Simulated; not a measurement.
**Iron, beta-Sn type under LDA: from relaxation to bulk modulus**

The plan for iron in the beta-Sn type structure: relax it, solve it on a dense k-mesh, switch on spin-orbit coupling, then scale the cell to 7 volumes from 88 to 112 % of the relaxed one and try a fit of the equation of state. The start is ferromagnetic. The k-meshes are 14×14×10 for the relaxation; 26×26×24 for the dense run; 16×16×15 for spin-orbit coupling; 18×18×17 for the volumes.

Method: DFT LDA (PW92), plane waves (420 eV) with PAW, scalar-relativistic; PAW files made under PBE, frozen cores solved again for the functional.

## (1) The system as given

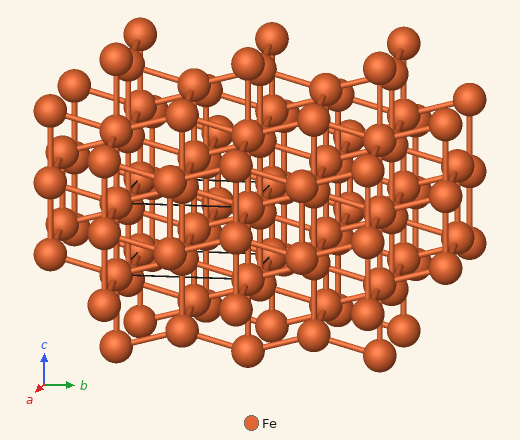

Start, viewed slightly off an axis; iron orange. 1×2×2 conventional cells are drawn; the run uses a primitive one. Any atoms on the faces are drawn again on the opposite ones, and bonded neighbours outside are added.

Structure file:

```cif
data_structure
_symmetry_space_group_name_H-M 'I4_1/amd:1'
_symmetry_Int_Tables_number 141
_cell_length_a 4.4912
_cell_length_b 4.4912
_cell_length_c 2.4522
_cell_angle_alpha 90.000
_cell_angle_beta 90.000
_cell_angle_gamma 90.000
_cell_volume 49.46
loop_
_atom_site_label
_atom_site_type_symbol
_atom_site_symmetry_multiplicity
_atom_site_Wyckoff_symbol
_atom_site_fract_x
_atom_site_fract_y
_atom_site_fract_z
_atom_site_occupancy
Fe1 Fe 4 a 0.00000 0.00000 0.00000 1
```

Starting moments (μB): +2.5 ×2.

## (2) Relaxation of the cell

Contents of input.yaml:

```yaml
crystal:
  lattice:
    - [-2.245591907, 2.245591907, 1.2260931812]
    - [2.245591907, -2.245591907, 1.2260931812]
    - [2.245591907, 2.245591907, -1.2260931812]
  atoms:
    - { symbol: Fe, position: [0.0, 0.0, 0.0], spin: 2.5 }
    - { symbol: Fe, position: [0.75, 0.25, 0.5], spin: 2.5 }
hamiltonian:
  xc: lda
  pseudopotentials:
    kind: paw
    paw:
      Fe: "pseudopotentials/Fe.paw"
basis:
  ecutwfc: 420
  fft_grid_basis: typed
kpoints:
  mp_grid: { grid: [14, 14, 10], shift: [0, 0, 0] }
magnetization:
  spin_polarized: true
scf:
  occupations: { method: fermi_dirac, width: 0.05 }
relax:
  max_steps: 60
  f_tol: 0.01
  cell: {}
```

Launch:

```bash
> dft run input.yaml --threads 2 --pin off --max-ram 5120MiB --backend cpu --events-out ev --progress --plain --runs-dir out
```

Log:

```text
Warning: <dir> the record states the generating functional pbe (its physics header spells it `PBE`), which answers neither for hamiltonian.xc's functional nor for the lda family's — results may be inconsistent (PPs are generated against a specific XC)
Warning: crystal.symmetry: narrowed to the stabiliser of the k-point mesh — unitary ops 16 → 4; excluded 12 operations that carry a point of the 14×14×10 mesh (shift [0, 0, 0]) off the mesh (the run samples exactly the mesh kpoints.mp_grid names, as under crystal.symmetry.detect: false, and its converged state has the mesh's symmetry, not the crystal's; ε∞, the Born charges and the force constants of a linear response (`dielectric:` by the response, `phonons.method: dfpt`) are averaged over those of the crystal's operations that the state keeps within a tolerance, where `mesh_tensors`, `unaveraged_element` or `gamma_mean_max_change_ev_ang2` stands beside them; a row that `dielectric.field_direction` solves alone is averaged likewise, with nothing beside; a Γ-centred mesh of equal divisions is mapped onto itself by every operation and keeps the whole group, as does a half-shifted one under kpoints.further_shifts: images)
Warning: RAYON_NUM_THREADS=2 ignored (pool sized by the plan → 2); use --threads N
Engine: dft, x86_64-unknown-linux-gnu
Pseudopotentials: kind: paw
Pseudopotential: Fe, paw, valence charge 16, recommended cutoff 420 eV (normal), <dir>
Functional definition: SPW92
  exchange = slater_x
  correlation = pw_c
Crystal: 2 atoms, lattice volume = 24.731 Å³
Basis set: ecut = 420 eV, 485 PW (Γ)
Bands: 23, of which v1, the nominal top of the filled ones, is band 16 counted from 1 (15 counted from 0)
Symmetry: 4 space group operations
k-points: 534 of 1960
Non-local potential: Fe, projectors of the file, l = 0: 3, l = 1: 2, l = 2: 3, l = 3: 1
PAW form: soft (Blöchl's): semilocal exchange-correlation on the pseudo side does not see the compensation charge
PAW frozen core: Fe, regenerated for the run's functional, and the local potential with it (the file was generated under x = pbe(κ = 0.804, μ = 0.2195149727645171), c = pbe(β = 0.06672455060314922))
PAW one-centre angular grid: Fe, 590 points (default); XC on 64 Gauss nodes
Initial density: superposition of atomic densities (chi_scale 0.1, normalization cell)
Starting moments: Σ|m| = 5 μB on 2 of 2 sites
Initial wavefunctions: pseudopotential atomic-orbital guess
Functional: x = slater, c = lda
SCF iter   1: F=—  HF=-8837.954557 eV  |F-HF|=—  |Δ(HF+E_count)|=         —  Δρ=6.92e-2 (↑5.53e-2 ↓6.92e-2)  dr2=1.88e0  dr2_m=1.72e-1  M=4.565 μB ∫|m|=4.596 μB  β_m=0.30  ethr=3.10e-3  ⟨swp⟩=4.9  Hψ=90040  notcnv=0
Mixer restart at iter 1: flushing history
preconditioner: auto → none  [metal: Δε(μ)=0.001 eV  Ē_g=7.906 eV  σ=0.050 eV  W_gap=0.01  n_scr=8 (ndim 8)  ℏωp=29.9 eV  f_vac=0.000  D(μ)=2.44/eV (n_scr^D=36)  sad-step TF]
SCF iter   2: F=—  HF=-8837.394859 eV  |F-HF|=—  |Δ(HF+E_count)|=   5.60e-1  Δρ=3.74e-2 (↑1.29e-2 ↓3.74e-2)  dr2=1.73e-1  dr2_m=1.04e-1  M=4.641 μB ∫|m|=4.680 μB  β_m=0.38  ethr=3.10e-3  ⟨swp⟩=2.7  Hψ=44311  notcnv=0  defer=1001
SCF iter   3: F=—  HF=-8837.986124 eV  |F-HF|=—  |Δ(HF+E_count)|=         —  Δρ=1.41e-2 (↑7.79e-3 ↓1.41e-2)  dr2=1.04e-2  dr2_m=2.26e-2  M=4.530 μB ∫|m|=4.579 μB  β_m=0.38  ethr=5.41e-4  ⟨swp⟩=2.1  Hψ=29769  notcnv=0  defer=1001
Mixer restart at iter 3: flushing history
SCF iter   4: F=—  HF=-8838.273331 eV  |F-HF|=—  |Δ(HF+E_count)|=   2.87e-1  Δρ=8.82e-3 (↑5.97e-3 ↓8.82e-3)  dr2=1.09e-2  dr2_m=8.64e-3  M=4.517 μB ∫|m|=4.572 μB  β_m=0.69  ethr=3.26e-5  ⟨swp⟩=2.7  Hψ=46481  notcnv=0  defer=1001
SCF iter   5: F=—  HF=-8838.570056 eV  |F-HF|=—  |Δ(HF+E_count)|=   2.97e-1  Δρ=9.02e-3 (↑9.02e-3 ↓3.60e-3)  dr2=4.81e-3  dr2_m=7.99e-3  M=4.403 μB ∫|m|=4.469 μB  β_m=0.62  ethr=3.26e-5  ⟨swp⟩=2.9  Hψ=53074  notcnv=0  defer=1001
SCF iter   6: F=—  HF=-8838.565549 eV  |F-HF|=—  |Δ(HF+E_count)|=   4.51e-3  Δρ=4.22e-3 (↑4.22e-3 ↓2.46e-3)  dr2=8.46e-3  dr2_m=2.27e-4  M=4.467 μB ∫|m|=4.534 μB  β_m=0.64  ethr=1.50e-5  ⟨swp⟩=2.2  Hψ=54042  notcnv=0  defer=916
SCF iter   7: F=—  HF=-8838.574162 eV  |F-HF|=—  |Δ(HF+E_count)|=   8.61e-3  Δρ=1.35e-3 (↑1.35e-3 ↓1.05e-3)  dr2=5.85e-5  dr2_m=2.94e-4  M=4.420 μB ∫|m|=4.488 μB  β_m=0.71  ethr=1.50e-5  ⟨swp⟩=2.4  Hψ=42924  notcnv=0  defer=868
SCF iter   8: F=—  HF=-8838.575605 eV  |F-HF|=—  |Δ(HF+E_count)|=   1.44e-3  Δρ=7.13e-4 (↑7.13e-4 ↓5.71e-4)  dr2=1.62e-5  dr2_m=8.39e-5  M=4.416 μB ∫|m|=4.485 μB  β_m=0.79  ethr=1.83e-7  ⟨swp⟩=2.1  Hψ=36379  notcnv=0  defer=864
SCF iter   9: F=—  HF=-8838.575996 eV  |F-HF|=—  |Δ(HF+E_count)|=   3.92e-4  Δρ=2.36e-4 (↑2.36e-4 ↓1.30e-4)  dr2=2.00e-6  dr2_m=6.86e-6  M=4.413 μB ∫|m|=4.482 μB  β_m=0.85  ethr=5.07e-8  ⟨swp⟩=2.0  Hψ=33792  notcnv=0  defer=864
SCF iter  10: F=—  HF=-8838.576013 eV  |F-HF|=—  |Δ(HF+E_count)|=   1.64e-5  Δρ=3.95e-5 (↑3.95e-5 ↓1.21e-5)  dr2=1.55e-7  dr2_m=1.24e-7  M=4.413 μB ∫|m|=4.482 μB  β_m=0.71  ethr=6.24e-9  ⟨swp⟩=2.5  Hψ=37276  notcnv=0  defer=864
SCF iter  11: F=—  HF=-8838.576013 eV  |F-HF|=—  |Δ(HF+E_count)|=   7.43e-8  Δρ=4.10e-6 (↑4.10e-6 ↓1.33e-6)  dr2=4.35e-9  dr2_m=6.29e-10  M=4.413 μB ∫|m|=4.482 μB  β_m=0.63  ethr=4.85e-10  ⟨swp⟩=1.0  Hψ=24749  notcnv=0  defer=864
SCF iter  12: F=-8838.576013 eV  HF=-8838.576013 eV  |F-HF|=2.55e-11  |Δ(HF+E_count)|=   1.05e-9  Δρ=2.77e-7 (↑2.64e-7 ↓2.77e-7)  dr2=3.01e-11  dr2_m=6.00e-12  M=4.413 μB ∫|m|=4.482 μB  ethr=1.36e-11  ⟨swp⟩=2.1  Hψ=72445  notcnv=0
SCF 1 converged in 12 iterations: F = -8838.576013 eV  dr2 = 3.01e-11
relax step   1: F+E_penalty+E_count = -8838.57601292 eV  Δ(F+E_penalty+E_count) = +0.000e0 eV  max|allowed force component| = 7.708e-4 eV/Å  Δτ_max = 0.0000 Å  P = -14.400 GPa  Ω = 24.731 Å³  (12 SCF iters, dr2 threshold 1.00e-7 eV, accepted)
[... from here on, the SCF cycles and remarks between the steps are left out ...]
relax step   2: F+E_penalty+E_count = -8838.67036821 eV  Δ(F+E_penalty+E_count) = -9.436e-2 eV  max|allowed force component| = 3.680e-3 eV/Å  Δτ_max = 0.0001 Å  P = -8.890 GPa  Ω = 23.495 Å³  energy of the carried Pulay correction = +1.123e-3 eV  (8 SCF iters, dr2 threshold 2.00e-7 eV, accepted)
relax step   3: F+E_penalty+E_count = -8838.71154087 eV  Δ(F+E_penalty+E_count) = -4.117e-2 eV  max|allowed force component| = 7.459e-3 eV/Å  Δτ_max = 0.0006 Å  P = +2.405 GPa  Ω = 21.738 Å³  energy of the carried Pulay correction = +2.803e-3 eV  (9 SCF iters, dr2 threshold 2.00e-7 eV, accepted)
relax step   4: F+E_penalty+E_count = -8838.76524852 eV  Δ(F+E_penalty+E_count) = -5.371e-2 eV  max|allowed force component| = 2.617e-3 eV/Å  Δτ_max = 0.0009 Å  P = -0.302 GPa  Ω = 22.165 Å³  energy of the carried Pulay correction = +2.391e-3 eV  (9 SCF iters, dr2 threshold 2.00e-7 eV, accepted)
relax step   5: F+E_penalty+E_count = -8838.94595214 eV  Δ(F+E_penalty+E_count) = -1.807e-1 eV  max|allowed force component| = 3.350e-3 eV/Å  Δτ_max = 0.0001 Å  P = +0.619 GPa  Ω = 21.933 Å³  energy of the carried Pulay correction = +2.625e-3 eV  (8 SCF iters, dr2 threshold 2.00e-7 eV, accepted)
relax step   6: F+E_penalty+E_count = -8839.18263402 eV  Δ(F+E_penalty+E_count) = -2.367e-1 eV  max|allowed force component| = 2.777e-3 eV/Å  Δτ_max = 0.0002 Å  P = +0.331 GPa  Ω = 21.558 Å³  energy of the carried Pulay correction = +2.997e-3 eV  (8 SCF iters, dr2 threshold 2.00e-7 eV, accepted)
relax step   7: F+E_penalty+E_count = -8839.39980526 eV  Δ(F+E_penalty+E_count) = -2.172e-1 eV  max|allowed force component| = 8.699e-4 eV/Å  Δτ_max = 0.0003 Å  P = +0.470 GPa  Ω = 21.039 Å³  energy of the carried Pulay correction = +3.525e-3 eV  (8 SCF iters, dr2 threshold 2.00e-7 eV, accepted)
relax step   8: F+E_penalty+E_count = -8839.51529147 eV  Δ(F+E_penalty+E_count) = -1.155e-1 eV  max|allowed force component| = 4.723e-3 eV/Å  Δτ_max = 0.0001 Å  P = +2.072 GPa  Ω = 20.374 Å³  energy of the carried Pulay correction = +4.224e-3 eV  (9 SCF iters, dr2 threshold 2.00e-7 eV, accepted)
relax step   9: F+E_penalty+E_count = -8839.52018911 eV  Δ(F+E_penalty+E_count) = -4.898e-3 eV  max|allowed force component| = 2.677e-3 eV/Å  Δτ_max = 0.0002 Å  P = -2.132 GPa  Ω = 20.546 Å³  energy of the carried Pulay correction = +4.054e-3 eV  (9 SCF iters, dr2 threshold 2.00e-7 eV, accepted)
relax step  10: F+E_penalty+E_count = -8839.52151488 eV  Δ(F+E_penalty+E_count) = -1.326e-3 eV  max|allowed force component| = 4.664e-4 eV/Å  Δτ_max = 0.0003 Å  P = -0.152 GPa  Ω = 20.389 Å³  energy of the carried Pulay correction = +4.218e-3 eV  (8 SCF iters, dr2 threshold 2.00e-7 eV, accepted)
relax step  11: F+E_penalty+E_count = -8839.52161657 eV  Δ(F+E_penalty+E_count) = -1.017e-4 eV  max|allowed force component| = 7.816e-5 eV/Å  Δτ_max = 0.0001 Å  P = -0.004 GPa  Ω = 20.358 Å³  energy of the carried Pulay correction = +4.248e-3 eV  (7 SCF iters, dr2 threshold 2.00e-7 eV, accepted)
relax step  12: F+E_penalty+E_count = -8839.52162613 eV  Δ(F+E_penalty+E_count) = -9.560e-6 eV  max|allowed force component| = 3.815e-4 eV/Å  Δτ_max = 0.0001 Å  P = +0.005 GPa  Ω = 20.354 Å³  energy of the carried Pulay correction = +4.252e-3 eV  (6 SCF iters, dr2 threshold 1.75e-8 eV, accepted)
relax step  13: F+E_penalty+E_count = -8839.58716886 eV  Δ(F+E_penalty+E_count) = -6.554e-2 eV  max|allowed force component| = 1.372e-4 eV/Å  Δτ_max = 0.0000 Å  P = +4.282 GPa  Ω = 20.354 Å³  stress off target by 1.21e1 GPa  SCF on the basis re-selected at this cell (its energy is not comparable with the rows above)  (11 SCF iters)
relax step  14: F+E_penalty+E_count = -8839.61128151 eV  Δ(F+E_penalty+E_count) = -2.411e-2 eV  max|allowed force component| = 3.115e-3 eV/Å  Δτ_max = 0.0003 Å  P = +0.738 GPa  Ω = 20.402 Å³  energy of the carried Pulay correction = +6.458e-5 eV  (9 SCF iters, dr2 threshold 2.00e-7 eV, accepted)
relax step  15: F+E_penalty+E_count = -8839.67813412 eV  Δ(F+E_penalty+E_count) = -6.685e-2 eV  max|allowed force component| = 2.602e-3 eV/Å  Δτ_max = 0.0008 Å  P = -7.991 GPa  Ω = 20.137 Å³  energy of the carried Pulay correction = +6.072e-4 eV  (10 SCF iters, dr2 threshold 2.00e-7 eV, accepted)
relax step  16: F+E_penalty+E_count = -8839.65941636 eV  Δ(F+E_penalty+E_count) = +1.872e-2 eV  max|allowed force component| = 1.311e-2 eV/Å  Δτ_max = 0.0019 Å  P = +9.464 GPa  Ω = 19.044 Å³  energy of the carried Pulay correction = +2.424e-3 eV  (12 SCF iters, dr2 threshold 2.00e-7 eV, rejected (line search))
relax step  17: F+E_penalty+E_count = -8839.71712750 eV  Δ(F+E_penalty+E_count) = -3.899e-2 eV  max|allowed force component| = 8.778e-3 eV/Å  Δτ_max = 0.0010 Å  P = -1.086 GPa  Ω = 19.622 Å³  energy of the carried Pulay correction = +1.437e-3 eV  (15 SCF iters, accepted)
relax step  18: F+E_penalty+E_count = -8839.71829035 eV  Δ(F+E_penalty+E_count) = -1.163e-3 eV  max|allowed force component| = 1.500e-4 eV/Å  Δτ_max = 0.0001 Å  P = +0.102 GPa  Ω = 19.557 Å³  energy of the carried Pulay correction = +1.511e-3 eV  (8 SCF iters, dr2 threshold 2.00e-7 eV, accepted)
relax step  19: F+E_penalty+E_count = -8839.71839244 eV  Δ(F+E_penalty+E_count) = -1.021e-4 eV  max|allowed force component| = 5.030e-4 eV/Å  Δτ_max = 0.0001 Å  P = +0.023 GPa  Ω = 19.559 Å³  energy of the carried Pulay correction = +1.512e-3 eV  (5 SCF iters, dr2 threshold 2.00e-7 eV, accepted)
relax step  20: F+E_penalty+E_count = -8839.71857424 eV  Δ(F+E_penalty+E_count) = -1.818e-4 eV  max|allowed force component| = 4.504e-4 eV/Å  Δτ_max = 0.0000 Å  P = +0.067 GPa  Ω = 19.559 Å³  stress off target by 2.94e-1 GPa  SCF on the basis re-selected at this cell (its energy is not comparable with the rows above)  (10 SCF iters)
relax step  21: F+E_penalty+E_count = -8839.71859007 eV  Δ(F+E_penalty+E_count) = -1.583e-5 eV  max|allowed force component| = 3.146e-4 eV/Å  Δτ_max = 0.0000 Å  P = +0.001 GPa  Ω = 19.563 Å³  energy of the carried Pulay correction = -1.520e-6 eV  (6 SCF iters, dr2 threshold 2.00e-7 eV, accepted)
relax step  22: F+E_penalty+E_count = -8839.71859056 eV  Δ(F+E_penalty+E_count) = -4.966e-7 eV  max|allowed force component| = 1.203e-4 eV/Å  Δτ_max = 0.0000 Å  P = +0.001 GPa  Ω = 19.563 Å³  stress off target by 5.22e-3 GPa  SCF on the basis re-selected at this cell (its energy is not comparable with the rows above)  (6 SCF iters)
basis re-selected at this cell: Δ(F+E_penalty+E_count) = -4.966e-7 eV, ΔP = -0.000 GPa vs the last step (what re-selecting the basis moved, of the pressure what is left beyond the Pulay correction that the steps carried, after the strain that the cell walked since its last selection, with what the two solves' SCF thresholds leave and, on support functions, any second-order correction that the steps lacked; it is no measure of the basis error at this ecutwfc). This SCF's stress stands 5.22e-3 GPa from its target on what of the cell is left free (relax.cell.stress_tol is 5.00e-2 GPa) and its largest allowed force component is 1.20e-4 eV/Å (relax.f_tol is 1.00e-2 eV/Å): within both. The SCF that opened basis_selection 3 on the relax_step rows held site moments apart from the step before it or from the last such SCF, and the relaxation stands in the state that it held: that need not be the state that the run set out in. Its row bears moments_apart
an SCF from antiferromagnetic starting moments (2.50, -2.50 Bohr magnetons, atom by atom) was not made, so that it is not known whether that order lies lower: the deck asks for what bars it, or types moments that do (magnetization.spin_polarized, in the input reference, names some of the keys), or the run goes by scf.lower_state_search: light, the default, which as a rule tries one only behind a close that has lost an order of both signs, or on which an open d or half-filled 4f shell of a PAW file has lost a moment that was set nearer to Hund's than to what is left; or, under a Hubbard U, one that names an f shell that the input leaves bare beside given moments, or a larger moment for a shell of low spin that is given one. standard, with a start from the atoms, tries one behind each close (in a relaxation, ahead of its steps or at their end). To set out from that order, type those moments (crystal.atoms[].spin; where shells were raised to Hund's moment, beside crystal.symmetry.detect: false) under scf.lower_state_search: light. The bands of the close that named these starting moments, or of the one ahead of a search that led to it (under cold or Methfessel-Paxton smearing those of the Gaussian ahead of it) read a cost of -0.03 meV for the turn to them, carried on from a small turn (-0.03 by the pairs of d shells alone)
SCF converged after 6 iterations
Magnetization: -0.6085 μB (15.6957 up, 16.3043 down)
Absolute magnetization: 0.6148 μB (∫|ρ↑−ρ↓|, with the PAW one-centre terms)
Spin contamination: 0.0041 ħ² per cell (⟨S²⟩ above its minimum at these occupations)
Per-site moments (μB) at R_I (Å): [(-0.29796790115670313, 0.9517491344924993), (-0.297967901156703, 0.9517491344924993)]
Free energy (F): -8839.718591 eV
Harris-Foulkes:  -8839.718591 eV  (|F-HF|=1.27e-11)
Internal energy: -8839.690806 eV  (E = F + TS)
E sigma→0 (E₀):  -8839.704698 eV
Entropy (-TS):   -0.027784 eV (-13.892 meV/atom)
Fermi energy:    21.747670 eV
--- Per-component energies (eV) ---
  E_band       = -325.267761
  E_kinetic    = 715.276076
  E_local      = -3772.394671  (includes V_loc(G=0)·N_el)
  E_nonlocal   = 436.147098
  E_hartree    = 1598.082188
  E_xc         = -238.818393
  E_vxc        = -309.148486  (∫ρ·V_xc dr)
  E_paw        = -2607.062462  (= ΣΔE_a)
  E_vpaw       = -591.313509  (= ΣTr[D̂ρ^β])
  E_aug_tail   = 0.001633  (compensation charges beyond the density's cutoff)
  E_ewald      = -4971.725346
  E_core_change = 0.803071  (= ΣΔE_core)
  E_smearing   = -0.027784  (= −TS)
  E_closure    = 0.000000  (closes the sum)
  Σ components = -8839.718591   (vs F -8839.718591, Δ=0.00e0)
--- Forces (eV/Å), atoms counted from 1 ---
  atom   1  Fe    -0.00012032     0.00012032     0.00000000
  atom   2  Fe     0.00012032    -0.00012032    -0.00000000
  max |Σ_I F_I| component: 0.00e0 eV/Å
--- Stress (GPa, compression-positive) ---
        0.002952       0.000998      -0.002398
        0.000998       0.002952      -0.002398
       -0.002397      -0.002397      -0.003808
  P = ⅓ Tr σ = 0.0007 GPa (0.007 kbar)
--- Relaxed structure (19 steps of the walk, 18 accepted, 3 SCFs on fresh bases) ---
  F+E_penalty+E_count = -8839.71859056 eV   max|allowed force component| = 1.203e-4 eV/Å   (the final SCF, on the basis selected at the relaxed cell)
  cell:  # Å, volume = 19.5627 Å³
    - [-2.7853128701183523, 2.7843210294205156, 1.187448467420531]
    - [2.7843210294205156, -2.7853128701183523, 1.187448467420531]
    - [1.4794628353599093, 1.4794628353599093, -1.1892650254752088]
  atoms:
    - { symbol: Fe, position: [-2.4594555585509153e-5, 2.4594555585509153e-5, 0.0] }
    - { symbol: Fe, position: [0.7500245945555861, 0.2499754054444146, 0.5000000000000007] }
```

Run time: 3.7 min. Hardware: 2 threads of Intel Xeon 6975P-C (Granite Rapids), shared host; peak memory 0.74 GiB.

The walk, from the log:

```
step  energy change (meV/atom)  largest force (eV/Å)  pressure (GPa)  volume (Å³/atom)  accepted
   1                      0.00                0.0008          -14.40            12.366       yes
   2                    -47.18                0.0037           -8.89            11.748       yes
   3                    -67.76                0.0075            2.41            10.869       yes
   4                    -94.62                0.0026           -0.30            11.083       yes
   5                   -184.97                0.0033            0.62            10.967       yes
   6                   -303.31                0.0028            0.33            10.779       yes
   7                   -411.90                0.0009            0.47            10.520       yes
   8                   -469.64                0.0047            2.07            10.187       yes
   9                   -472.09                0.0027           -2.13            10.273       yes
  10                   -472.75                0.0005           -0.15            10.194       yes
  11                   -472.80                0.0001            0.00            10.179       yes
  12                   -472.81                0.0004            0.01            10.177       yes
  13                   -505.58                0.0001            4.28            10.177       yes
  14                   -517.63                0.0031            0.74            10.201       yes
  15                   -551.06                0.0026           -7.99            10.068       yes
  16                   -541.70                0.0131            9.46             9.522        no
  17                   -570.56                0.0088           -1.09             9.811       yes
  18                   -571.14                0.0002            0.10             9.779       yes
  19                   -571.19                0.0005            0.02             9.780       yes
  20                   -571.28                0.0005            0.07             9.780       yes
  21                   -571.29                0.0003            0.00             9.781       yes
  22                   -571.29                0.0001            0.00             9.781       yes
```

Steps that repeat a cell are solved on a basis chosen anew, so their changes of energy are no gain of the relaxation.

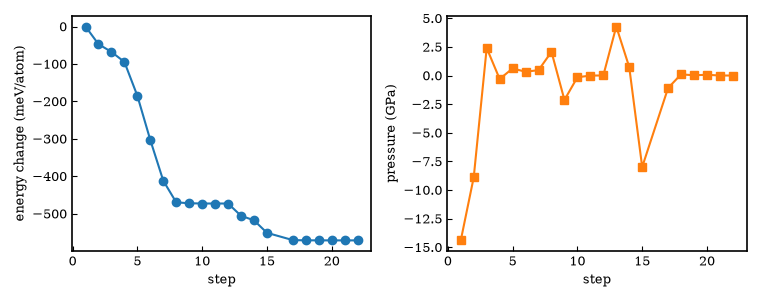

Energy and pressure over the accepted steps.

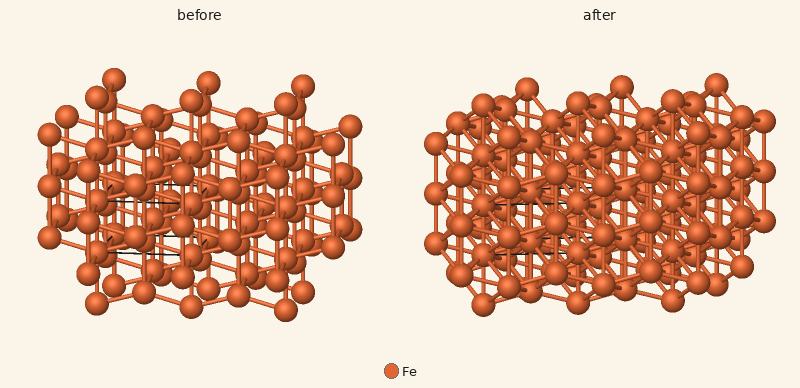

Before and after, at one scale. The cells drawn are those of the first picture.

The cell of the run, before and after:

|  | before | after | change |
| --- | --- | --- | --- |
| a (Å) | 3.404 | 4.113 | +20.8 % |
| b (Å) | 3.404 | 4.113 | +20.8 % |
| c (Å) | 3.404 | 2.407 | -29.3 % |
| α (°) | 97.45 | 98.21 | +0.8 % |
| β (°) | 97.45 | 98.21 | +0.8 % |
| γ (°) | 137.78 | 146.44 | +6.3 % |
| volume (Å³/atom) | 12.366 | 9.781 | -20.9 % |
| shortest distance (Å) | 2.328 | 2.307 | -0.9 % |
| space group (spins left aside) | I4_1/amd | Fddd | changed |

[end of part 1 of 3]
